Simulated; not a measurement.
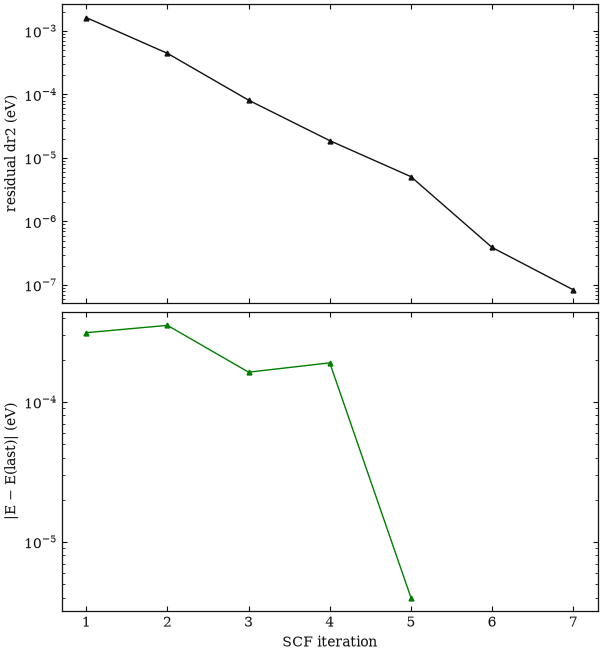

The plot shows the SCF iterations of a calculation: density residual dr2, distance of the Harris–Foulkes energy from its last value. Energy differences below 3 × 10⁻⁶ eV aren't drawn. The starting density is a sum of atomic densities corrected by a trained network.

Zn$_{4}$SeS$_{3}$ (8 atoms in the cell), run with an electronic-structure code.

```
crystal:
  lattice:
    - [5.693618501, 0.0, 0.0]
    - [0.0, 5.693618501, 0.0]
    - [0.0, 0.0, 5.693618501]
  atoms:
    - { symbol: Zn, position: [0.7440390166, 0.7440390166, 0.7440390166] }
    - { symbol: Zn, position: [0.7440390166, 0.2559609834, 0.2559609834] }
    - { symbol: Zn, position: [0.2559609834, 0.7440390166, 0.2559609834] }
    - { symbol: Zn, position: [0.2559609834, 0.2559609834, 0.7440390166] }
    - { symbol: Se, position: [0.0, 0.0, 0.0] }
    - { symbol: S, position: [0.5, 0.5, 0.0] }
    - { symbol: S, position: [0.5, 0.0, 0.5] }
    - { symbol: S, position: [0.0, 0.5, 0.5] }
basis:
  ecutwfc: 420
  ecutrho_ratio: 2
kpoints:
  mp_grid: { grid: [6, 6, 6] }
hamiltonian:
  xc: pbe
scf:
  occupations: { method: gaussian, width: 0.02 }
  max_iter: 50
output:
  forces: true
  eigenvalues: true
  stress: true
```

Command:
```bash
dft run input.yaml --threads 4 --pin off --max-ram 8192MiB --backend cpu --events-out ev --progress --plain --runs-dir out
```

**How did this run end?**

Converged, in 7 iterations. The residual falls at every step.

**Read the residual at the first and at the last step drawn.**

It starts near 2 × 10⁻³ and ends near 8 × 10⁻⁸ eV.

**Is anything amiss with this input?**

The input holds an odd setting (a density cutoff under four times that of the waves). The SCF closed; whether the result suffers can't be told from this run alone.

Time and hardware: the run behind this (8 atoms in its input) took 4.1 s on 4 threads of Arm Neoverse V2, with a peak memory of 0.5 GiB. The host was shared with other jobs. The program was a development build.
